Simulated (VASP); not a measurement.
# C (Diamond) with r2SCAN: from relaxation to properties, part 2 of 4

What structure and properties does r2SCAN give C (Diamond), and how near are they to the measured ones? The start is a cell from a database of measured crystal structures.

VASP 6.6.1, plane waves and PAW; the level of theory is named at each step.

So far, gap on the k-mesh (eV): step 2 (relaxing cell and atoms (r2SCAN)) 4.35; step 3 (single point with fields (r2SCAN)) 4.35. The relaxed cell has a = 3.563 Å (conventional setting).

### 4. Bands along the symmetry lines (r2SCAN)

Level of this step: r2SCAN; plane waves and PAW (C) (VASP).

Levels along the symmetry lines show where the bands peak and cross; KPOINTS_OPT computes them in the converged potential.

INCAR reads:

```
SYSTEM = C
PREC = Accurate
ENCUT = 520
EDIFF = 1E-06
NELM = 100
ISMEAR = 0
SIGMA = 0.05
LREAL = .FALSE.
ALGO = Normal
METAGGA = R2SCAN
LASPH = .TRUE.
NBANDS = 16
LORBIT = 11
LWAVE = .FALSE.
LCHARG = .FALSE.
KPAR = 2
```

POSCAR reads:

```
C
1.0
    0.0000000000      1.7815621285      1.7815621285
    1.7815621285      0.0000000000      1.7815621285
    1.7815621285      1.7815621285      0.0000000000
C
2
Direct
    0.0000000000      0.0000000000      0.0000000000
    0.2500000000      0.2500000000      0.2500000000
```

KPOINTS reads:

```
Automatic mesh
0
Gamma
9 9 9
0 0 0
```

KPOINTS_OPT reads:

```
Line mode
16
Line-mode
Reciprocal
  0.00000000   0.00000000   0.00000000 GAMMA
  0.50000000   0.00000000   0.50000000 X

  0.50000000   0.00000000   0.50000000 X
  0.50000000   0.25000000   0.75000000 W

  0.50000000   0.25000000   0.75000000 W
  0.37500000   0.37500000   0.75000000 K

  0.37500000   0.37500000   0.75000000 K
  0.00000000   0.00000000   0.00000000 GAMMA

  0.00000000   0.00000000   0.00000000 GAMMA
  0.50000000   0.50000000   0.50000000 L

  0.50000000   0.50000000   0.50000000 L
  0.62500000   0.25000000   0.62500000 U

  0.62500000   0.25000000   0.62500000 U
  0.50000000   0.25000000   0.75000000 W

  0.50000000   0.25000000   0.75000000 W
  0.50000000   0.50000000   0.50000000 L

  0.50000000   0.50000000   0.50000000 L
  0.37500000   0.37500000   0.75000000 K

  0.62500000   0.25000000   0.62500000 U
  0.50000000   0.00000000   0.50000000 X
```

PAW data sets: C (PBE family, release 64).

Command:

```console
> mpirun -np 2 vasp_std
```

The program printed:

```text
[banner, memory and clock lines left out]
running    2 mpi-ranks, on    1 nodes
 distrk:  each k-point on    1 cores,    2 groups
 distr:  one band on    1 cores,    1 groups

 POSCAR found type information on POSCAR C
 POSCAR found :  1 types and       2 ions
 [... a notice as in an earlier step ...]

 LDA part: xc-table for (None), standard interpolation
 POSCAR, INCAR and KPOINTS ok, starting setup
 FFT: planning ... GRIDC
 FFT: planning ... GRID_SOFT
 FFT: planning ... GRID
 WAVECAR not read
 entering main loop
       N       E                     dE             d eps       ncg     rms          rms(c)
DAV:   1    -0.303856033392E+00   -0.30386E+00   -0.46603E+03  1136   0.512E+02
DAV:   2    -0.216383416947E+02   -0.21334E+02   -0.20598E+02  1544   0.110E+02
DAV:   3    -0.219487260020E+02   -0.31038E+00   -0.31028E+00  1208   0.994E+00
DAV:   4    -0.219489477701E+02   -0.22177E-03   -0.22177E-03  1560   0.335E-01
DAV:   5    -0.219489479557E+02   -0.18559E-06   -0.18560E-06  1208   0.821E-03    0.515E+00
DAV:   6    -0.197535062190E+02    0.21954E+01   -0.19905E-01  1152   0.253E+00    0.387E+00
DAV:   7    -0.196555067119E+02    0.98000E-01   -0.17793E-01  1312   0.254E+00    0.743E-01
DAV:   8    -0.196567090327E+02   -0.12023E-02   -0.71363E-03  1360   0.519E-01    0.407E-01
DAV:   9    -0.196570967920E+02   -0.38776E-03   -0.16914E-04  1272   0.103E-01    0.200E-02
DAV:  10    -0.196570972504E+02   -0.45843E-06   -0.16044E-06  1424   0.880E-03
   1 F= -.19657097E+02 E0= -.19657097E+02  d E =-.373137E-18
 Start KPOINTS_OPT (optional k-point list driver)
k-point batch [1-35\160]
       N       E                     dE             ncg
DAV:   1     0.873914077034E+03   -0.12170E+05     1144
DAV:   2     0.923744120135E+02   -0.78154E+03     1472
DAV:   3     0.806196473853E+02   -0.11755E+02     1304
DAV:   4     0.806121954763E+02   -0.74519E-02     1472
DAV:   5     0.806121902213E+02   -0.52550E-05     1304
DAV:   6     0.806121902166E+02   -0.47136E-08     1144
[...]
k-point batch [141-160\160]
       N       E                     dE             ncg
DAV:   1     0.613971359738E+04   -0.92308E+04      640
DAV:   2     0.569306742757E+04   -0.44665E+03      880
DAV:   3     0.568670197670E+04   -0.63655E+01      736
DAV:   4     0.568669792228E+04   -0.40544E-02      888
DAV:   5     0.568669791934E+04   -0.29380E-05      736
DAV:   6     0.568669791934E+04   -0.23365E-08      704
```

The job ended after 37 s (2 MPI ranks of Intel Xeon Platinum 8259CL at 2.50GHz (Skylake/Cascade Lake), shared host; peak memory 0.25 GiB; 64 s of CPU time).

Parts of OUTCAR (step 4):

```text
 Found     35 irreducible k-points:

   k-points           NKPTS =     35   k-points in BZ     NKDIM =     35   number of bands    NBANDS=     16

   NELECT =       8.0000    total number of electrons

 E-fermi :  10.0456

 k-point     1 :       0.0000    0.0000    0.0000
  band No.  band energies     occupation
      1     -12.9806      2.00000
      2       9.7568      2.00000
      3       9.7568      2.00000
      4       9.7568      2.00000
      5      15.6010      0.00000
      6      15.6010      0.00000
      7      15.6010      0.00000
      8      23.6477      0.00000
      9      30.1913      0.00000
    ...

 k-point     2 :       0.1111    0.0000    0.0000
  band No.  band energies     occupation
      1     -12.6229      2.00000
      2       7.6137      2.00000
      3       9.1827      2.00000
      4       9.1827      2.00000
      5      16.3564      0.00000
      6      16.3564      0.00000
      7      16.7788      0.00000
      8      24.0049      0.00000
      9      30.7672      0.00000
    ...

  Total        0.0043884      0.0043884      0.0043884      0.0000000      0.0000000      0.0000000
  in kB        0.6217052      0.6217052      0.6217052      0.0000000      0.0000000      0.0000000
  external PRESSURE =       0.6217052 kB  Pullay stress =       0.0000000 kB

 POSITION                                       TOTAL-FORCE (eV/Angst)
 -----------------------------------------------------------------------------------
      0.00000      0.00000      0.00000         0.000000      0.000000      0.000000
      0.89078      0.89078      0.89078        -0.000000     -0.000000     -0.000000
 -----------------------------------------------------------------------------------
    total drift:                                0.000000      0.000000      0.000000

  FREE ENERGIE OF THE ION-ELECTRON SYSTEM (eV)
  ---------------------------------------------------
  free  energy   TOTEN  =       -19.6570972504 eV

  energy  without entropy=      -19.6570972504  energy(sigma->0) =      -19.65709725

[... 9 parts as in an earlier step ...]

[... 5 further parts left out ...]
```

Numbers from this step:

```
bands                             : 16
Fermi energy                      : 10.05 eV
pressure                          : 0.06217 GPa
least gap on mesh and path        : 4.327 eV
least direct gap on mesh and path : 5.844 eV
conduction bottom at k            : 0.3667, 0, 0.3667
```

Electronic bands along the path, in eV, zero at the valence-band top; v1 is the highest filled band, c1 the lowest empty one:

```tsv
point	v3	v2	v1	c1	c2	c3
Γ	0.00	0.00	0.00	5.84	5.84	5.84
X	-13.61	-6.68	-6.68	5.00	5.00	17.92
W	-12.83	-8.74	-8.74	11.27	11.27	12.95
K	-12.51	-9.77	-5.69	5.97	11.34	15.25
Γ	0.00	0.00	0.00	5.84	5.84	5.84
L	-14.08	-2.99	-2.99	8.89	8.89	9.17
U	-12.51	-9.77	-5.69	5.97	11.34	15.25
W	-12.83	-8.74	-8.74	11.27	11.27	12.95
L	-14.08	-2.99	-2.99	8.89	8.89	9.17
K	-12.51	-9.77	-5.69	5.97	11.34	15.25
jump to U	-12.51	-9.77	-5.69	5.97	11.34	15.25
X	-13.61	-6.68	-6.68	5.00	5.00	17.92
```

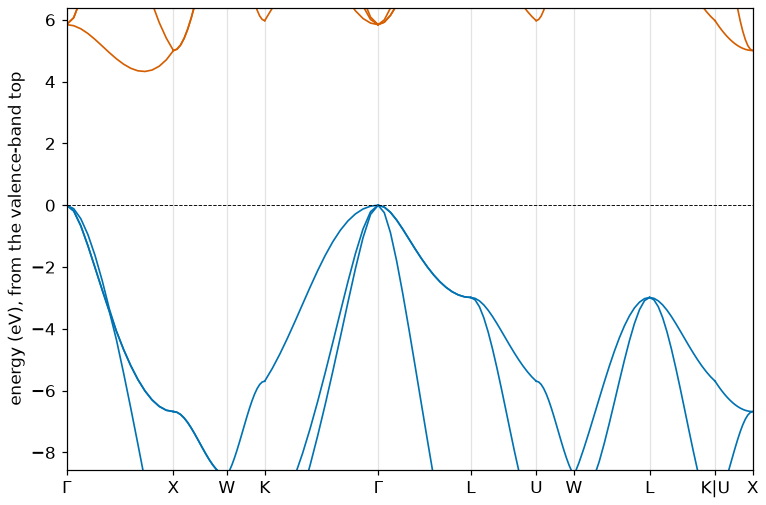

Electronic bands along the path; lines of filled and empty bands in two colours.

The path lowers the gap by 0.02 eV against the mesh alone, so a band edge lies off the mesh.

On this path the gap is indirect, 4.33 eV, with the valence top at Γ and the conduction bottom between Γ and X. The least direct gap is 5.84 eV.

### 5. Density of states (r2SCAN)

Here the states are counted by energy and projected on the atoms. The mesh is finer than in the run before.

INCAR: that of step 4 with these lines changed.

```diff
@@ -5,3 +5,3 @@
 NELM = 100
-ISMEAR = 0
+ISMEAR = -5
 SIGMA = 0.05
@@ -16 +16,2 @@
 KPAR = 2
+NEDOS = 2001
```

POSCAR is that of step 4.

KPOINTS reads:

```
Automatic mesh
0
Gamma
14 14 14
0 0 0
```

Command:

```console
> mpirun -np 2 vasp_std
```

The program printed:

```text
[... set-up lines as in an earlier step ...]
 entering main loop
       N       E                     dE             d eps       ncg     rms          rms(c)
DAV:   1     0.704540838885E+00    0.70454E+00   -0.45709E+03  3360   0.507E+02
DAV:   2    -0.216223538006E+02   -0.22327E+02   -0.21603E+02  4448   0.114E+02
DAV:   3    -0.219489403874E+02   -0.32659E+00   -0.32644E+00  3776   0.104E+01
DAV:   4    -0.219491638371E+02   -0.22345E-03   -0.22345E-03  4488   0.344E-01
DAV:   5    -0.219491640170E+02   -0.17989E-06   -0.17989E-06  3760   0.830E-03    0.515E+00
DAV:   6    -0.197537610863E+02    0.21954E+01   -0.19909E-01  3392   0.253E+00    0.387E+00
DAV:   7    -0.196559038854E+02    0.97857E-01   -0.17808E-01  3752   0.254E+00    0.744E-01
DAV:   8    -0.196569836794E+02   -0.10798E-02   -0.59935E-03  4128   0.505E-01    0.407E-01
DAV:   9    -0.196573744931E+02   -0.39081E-03   -0.16917E-04  3752   0.103E-01    0.206E-02
DAV:  10    -0.196573750395E+02   -0.54636E-06   -0.18617E-06  4328   0.909E-03
   1 F= -.19657375E+02 E0= -.19657375E+02  d E =0.000000E+00
```

The job ended after 34 s (2 MPI ranks; peak memory 0.24 GiB; 60 s of CPU time).

OUTCAR, selected parts (step 5):

```text
   k-points           NKPTS =    104   k-points in BZ     NKDIM =    104   number of bands    NBANDS=     16

   NELECT =       8.0000    total number of electrons

 E-fermi :   9.7802

 k-point     1 :       0.0000    0.0000    0.0000
  band No.  band energies     occupation
      1     -12.9808      2.00000
      2       9.7565      2.00000
      3       9.7566      2.00000
      4       9.7566      2.00000
      5      15.6008      0.00000
      6      15.6008      0.00000
      7      15.6008      0.00000
      8      23.6474      0.00000
      9      30.1913      0.00000
    ...

  Total        0.0048409      0.0048409      0.0048409     -0.0000000      0.0000000      0.0000000
  in kB        0.6858170      0.6858170      0.6858170     -0.0000000      0.0000000      0.0000000
  external PRESSURE =       0.6858170 kB  Pullay stress =       0.0000000 kB

  FREE ENERGIE OF THE ION-ELECTRON SYSTEM (eV)
  ---------------------------------------------------
  free  energy   TOTEN  =       -19.6573750395 eV

  energy  without entropy=      -19.6573750395  energy(sigma->0) =      -19.65737504

[... 10 parts as in an earlier step ...]

[... 7 further parts left out ...]
```

This step gave:

| Item | Value |
| --- | --- |
| irreducible k-points | 104 |
| Fermi energy | 9.780 eV |
| pressure | 0.06858 GPa |
| conduction bottom at k | 0.3571, 0.3571, 0 |
| gap on the k-mesh | 4.327 eV |

The density of states has structure finer than the step of the table below, so its rows give means over 1 eV, whole bins alone (the curve runs from -12.0 to 12.2 eV). Peaks (eV: height): total -6.5: 0.775, 8.6: 1.21, 9.4: 0.990, 10.4: 0.987; C p -6.5: 0.456, 8.6: 0.494, 9.4: 0.413, 10.4: 0.410; C s 8.7: 0.111, 9.5: 0.146, 10.3: 0.124.

States under -12.0 eV and over 12.2 eV are left out. The density of states by energy, zero at the valence-band top; means over each step; values in states/eV/cell:

```tsv
energy (eV)	total	C p	C s
-11	0.314	0.108	0.0939
-10	0.251	0.0971	0.0643
-9	0.483	0.232	0.0611
-8	0.509	0.261	0.0555
-7	0.646	0.364	0.0473
-6	0.737	0.443	0.0382
-5	0.686	0.432	0.0276
-4	0.645	0.426	0.0184
-3	0.511	0.351	0.0109
-2	0.264	0.185	0.00560
-1	0.136	0.0982	0.00213
0	0.0189	0.0139	1.7e-4
1	0	0	0
2	0	0	0
3	0	0	0
4	0.00188	4.1e-4	3.8e-4
5	0.157	0.0392	0.0284
6	0.394	0.126	0.0550
7	0.541	0.193	0.0638
8	0.807	0.314	0.0805
9	0.895	0.369	0.104
10	0.841	0.349	0.114
11	0.728	0.313	0.0942
```

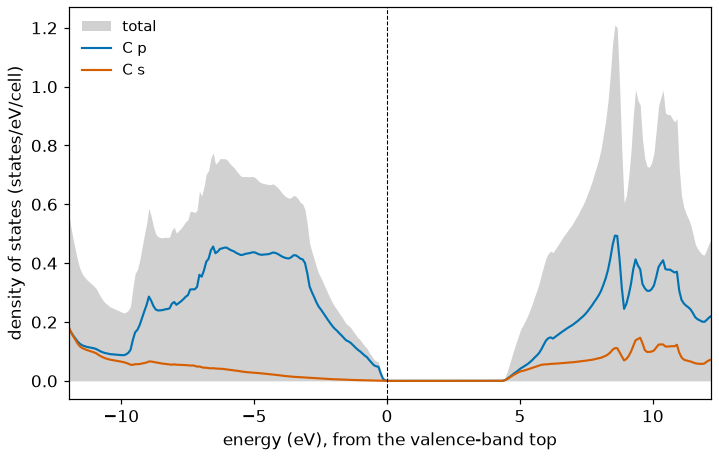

Density of states against energy.

The gap on this mesh is 4.33 eV. In the top eV of the valence band the largest shares in the PAW spheres are C p 73 %; in the lowest eV of the conduction band, C p 24 % and C s 19 %. The rest lies in smaller channels or between the spheres.

### 6. Vibrations at Γ (r2SCAN)

Zone-centre modes test whether the atoms sit at a minimum within this cell. IBRION = 6 takes the force constants from differences of forces between displaced cells, so the forces must be tight.

INCAR reads:

```
SYSTEM = C
PREC = Accurate
ENCUT = 520
EDIFF = 1E-08
NELM = 100
ISMEAR = 0
SIGMA = 0.05
LREAL = .FALSE.
ALGO = Normal
METAGGA = R2SCAN
LASPH = .TRUE.
NBANDS = 10
LORBIT = 11
LWAVE = .FALSE.
LCHARG = .FALSE.
KPAR = 2
IBRION = 6
NFREE = 2
POTIM = 0.015
ISIF = 2
NSW = 1
```

POSCAR is that of step 5.

KPOINTS reads:

```
Automatic mesh
0
Gamma
9 9 9
0 0 0
```

Command:

```console
> mpirun -np 2 vasp_std
```

The program printed:

```text
[... set-up lines as in an earlier step ...]
 entering main loop
       N       E                     dE             d eps       ncg     rms          rms(c)
DAV:   1    -0.323780186333E+01   -0.32378E+01   -0.50002E+03   732   0.818E+02
DAV:   2    -0.216026316273E+02   -0.18365E+02   -0.17879E+02   974   0.126E+02
[... 2 cycles as in an earlier step ...]
DAV:   5    -0.219489479543E+02   -0.84503E-06   -0.84506E-06   786   0.238E-02    0.515E+00
DAV:   6    -0.197536477473E+02    0.21953E+01   -0.26567E-01   776   0.405E+00    0.386E+00
[... 3 cycles as in an earlier step ...]
DAV:  10    -0.196570977936E+02   -0.29716E-06   -0.28565E-06   826   0.148E-02    0.698E-03
DAV:  11    -0.196570979750E+02   -0.18146E-06   -0.73338E-07   770   0.827E-03    0.573E-04
DAV:  12    -0.196570979355E+02    0.39576E-07   -0.82089E-09   612   0.759E-04    0.488E-04
DAV:  13    -0.196570979345E+02    0.99442E-09   -0.19997E-10   378   0.159E-04
   1 F= -.19657098E+02 E0= -.19657098E+02  d E =-.118831E-21
 Found     1 degrees of freedom:
 Finite differences POTIM= 0.01500 DOF=   1
 bond charge predicted
       N       E                     dE             d eps       ncg     rms          rms(c)
DAV:   1    -0.196521257056E+02    0.49722E-02   -0.50241E-01  2500   0.574E+00    0.119E-01
DAV:   2    -0.196527867385E+02   -0.66103E-03   -0.31792E-03  2892   0.555E-01    0.748E-02
DAV:   3    -0.196527474852E+02    0.39253E-04   -0.24042E-04  2708   0.128E-01    0.724E-03
DAV:   4    -0.196527467829E+02    0.70231E-06   -0.10131E-05  2806   0.316E-02    0.441E-03
DAV:   5    -0.196527465665E+02    0.21640E-06   -0.14045E-06  2678   0.974E-03    0.325E-04
DAV:   6    -0.196527465645E+02    0.20380E-08   -0.60208E-08  2792   0.228E-03
   2 F= -.19652747E+02 E0= -.19652747E+02  d E =-.455721E-16
 Finite differences progress:
  Degree of freedom:   1/  1
  Displacement:        1/  2
  Total:               1/  2
 bond charge predicted
       N       E                     dE             d eps       ncg     rms          rms(c)
DAV:   1    -0.196507344575E+02    0.20121E-02   -0.12833E+00  2516   0.868E+00    0.237E-01
DAV:   2    -0.196529084805E+02   -0.21740E-02   -0.80287E-03  2826   0.851E-01    0.149E-01
DAV:   3    -0.196527499452E+02    0.15854E-03   -0.95859E-04  2700   0.255E-01    0.144E-02
DAV:   4    -0.196527473272E+02    0.26181E-05   -0.39190E-05  2786   0.615E-02    0.868E-03
DAV:   5    -0.196527465464E+02    0.78075E-06   -0.52305E-06  2696   0.187E-02    0.625E-04
DAV:   6    -0.196527465837E+02   -0.37264E-07   -0.21873E-07  2826   0.429E-03    0.397E-04
DAV:   7    -0.196527465779E+02    0.57297E-08   -0.47870E-09  1612   0.685E-04
   3 F= -.19652747E+02 E0= -.19652747E+02  d E =-.456313E-16
 Finite differences progress:
  Degree of freedom:   1/  1
  Displacement:        2/  2
  Total:               2/  2
```

Elapsed: 47 s, on 2 MPI ranks; peak memory 0.26 GiB; 82 s of CPU time.

From OUTCAR (step 6):

```text
   NELECT =       8.0000    total number of electrons

 E-fermi :  10.2632

 k-point     1 :       0.0000    0.0000    0.0000
  band No.  band energies     occupation
      1     -12.9809      2.00000
      2       9.5133      2.00000
      3       9.7606      2.00000
      4      10.0011      2.00000
      5      15.3906      0.00000
      6      15.5969      0.00000
      7      15.8143      0.00000
      8      23.6473      0.00000
      9      30.1908      0.00000
    ...

  Total        0.0053760      0.0092572      0.0092572      0.0000000     -0.0362447      0.0000000
  in kB        0.7616228      1.3114629      1.3114629      0.0000000     -5.1347861      0.0000000
  external PRESSURE =       1.1281829 kB  Pullay stress =       0.0000000 kB

 POSITION                                       TOTAL-FORCE (eV/Angst)
 -----------------------------------------------------------------------------------
     -0.01500      0.00000      0.00000         0.580079      0.000000      0.000000
      0.89078      0.89078      0.89078        -0.580079      0.000000      0.000000
 -----------------------------------------------------------------------------------
    total drift:                               -0.000011     -0.000000     -0.000000

  FREE ENERGIE OF THE ION-ELECTRON SYSTEM (eV)
  ---------------------------------------------------
  free  energy   TOTEN  =       -19.6527465779 eV

  energy  without entropy=      -19.6527465779  energy(sigma->0) =      -19.65274658

 Eigenvectors and eigenvalues of the dynamical matrix
 ----------------------------------------------------

   1 f  =   39.670219 THz   249.255337 2PiTHz 1323.256069 cm-1   164.062769 meV
             X         Y         Z           dx          dy          dz
      0.000000  0.000000  0.000000     0.000000   -0.707107    0.000000
      0.890781  0.890781  0.890781     0.000000    0.707107    0.000000

   2 f  =   39.670219 THz   249.255337 2PiTHz 1323.256069 cm-1   164.062769 meV
             X         Y         Z           dx          dy          dz
      0.000000  0.000000  0.000000    -0.707107    0.000000    0.000000
      0.890781  0.890781  0.890781     0.707107    0.000000    0.000000

   3 f  =   39.670219 THz   249.255337 2PiTHz 1323.256069 cm-1   164.062769 meV
             X         Y         Z           dx          dy          dz
      0.000000  0.000000  0.000000     0.000000    0.000000   -0.707107
      0.890781  0.890781  0.890781     0.000000    0.000000    0.707107

   4 f  =    0.000000 THz     0.000000 2PiTHz    0.000000 cm-1     0.000000 meV
             X         Y         Z           dx          dy          dz
      0.000000  0.000000  0.000000     0.707107    0.000000    0.000000
      0.890781  0.890781  0.890781     0.707107    0.000000    0.000000

   5 f  =    0.000000 THz     0.000000 2PiTHz    0.000000 cm-1     0.000000 meV
             X         Y         Z           dx          dy          dz
      0.000000  0.000000  0.000000     0.000000    0.707107    0.000000
      0.890781  0.890781  0.890781     0.000000    0.707107    0.000000

   6 f  =    0.000000 THz     0.000000 2PiTHz    0.000000 cm-1     0.000000 meV
             X         Y         Z           dx          dy          dz
      0.000000  0.000000  0.000000     0.000000    0.000000    0.707107
      0.890781  0.890781  0.890781     0.000000    0.000000    0.707107

 ELASTIC MODULI CONTR FROM IONIC RELAXATION (kBar)
 Direction    XX          YY          ZZ          XY          YZ          ZX
 --------------------------------------------------------------------------------
 XX          -0.0000      0.0000      0.0000      0.0000     -0.0000      0.0000
 YY           0.0000     -0.0000      0.0000      0.0000      0.0000     -0.0000
 ZZ           0.0000      0.0000     -0.0000     -0.0000      0.0000      0.0000
 XY           0.0000      0.0000     -0.0000    -21.4191      0.0000      0.0000
 YZ          -0.0000      0.0000      0.0000      0.0000    -21.4191      0.0000
 ZX           0.0000     -0.0000      0.0000      0.0000      0.0000    -21.4191
 --------------------------------------------------------------------------------

[... 9 parts as in an earlier step ...]

[... 8 further parts left out ...]
```

The last energy, forces, stress and levels in OUTCAR belong to the last displaced cell, not to the cell of POSCAR.

This step gave:

```yaml
bands: 10
irreducible_k_points: 35
pressure_of_the_cell: 0.03409 GPa
largest_force_of_the_cell: 0 eV/Å
```

Transverse limit, no LO-TO splitting. Modes at Γ:

```tsv
mode	frequency (cm⁻¹)	symmetry
1	0.0	acoustic
2	0.0	acoustic
3	0.0	acoustic
4	1323.3	T2g
5	1323.3	T2g
6	1323.3	T2g
```

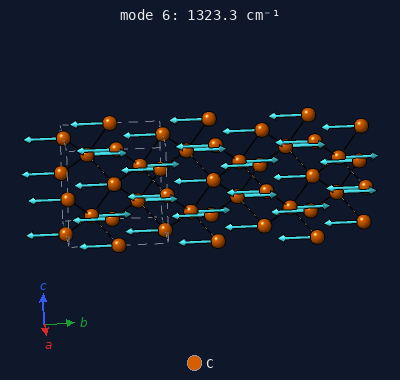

Displacement patterns of mode 6 at Γ; arrows are exaggerated. 1×3×1 conventional cells are drawn. Some periodic images of atoms are drawn too.

The three acoustic modes come out at zero, and all others are real. By the characters of their eigenvectors the optical modes sort into (cm⁻¹) Raman active: T2g 1323. With a centre of inversion no mode is active in both.

[end of part 2 of 4]

[Lines on the potential files, build, host, timing and source positions are cut from VASP's logs without a mark.]

[Logs are printed without paths, hosts, clocks, repeated set-up lines and the standing remarks that a program may print on its own settings, such as how far it seeks lower states.]

[Hosts, paths, dates, database ids (printed as entryN), source tags and the programs' standing remarks are cut or masked in the printed files.]

[A measured line is paired with the nearest computed mode of its activity, which favours agreement.]

[In band tables of VASP the shares of atoms and orbitals are scaled to a sum of 1 inside the atoms' spheres.]
